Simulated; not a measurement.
# In₂S₂ 3 layers from above and from the side

In₂S₂ 3 layers; a = 3.879 Å in the plane. This is the relaxed structure, by PBE with D3(BJ) dispersion.

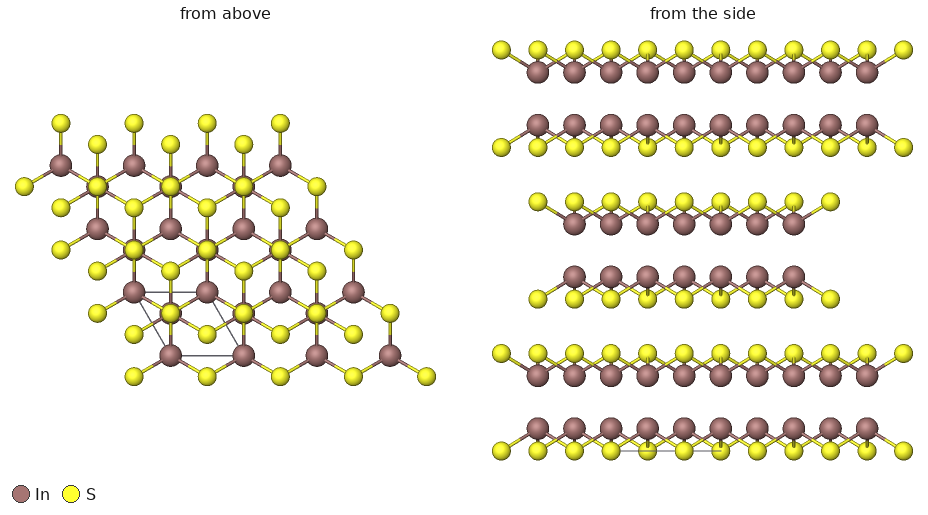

Six layers lie on one another. The gap between them, from the highest nuclei of one to the lowest of the next, measures 2.80 or 2.88 Å, and no bonds cross it. Atoms on its two sides lie straight above one another. Around each In lie three S, 2.53–2.54 Å away.

Run time: 8.8 min on 4 threads of Intel Xeon at 2.50GHz (Skylake/Cascade Lake), shared host (cell relaxation, PBE-D3(BJ), InS, 12 atoms, k-mesh 12×12×1, cutoff 420 eV).
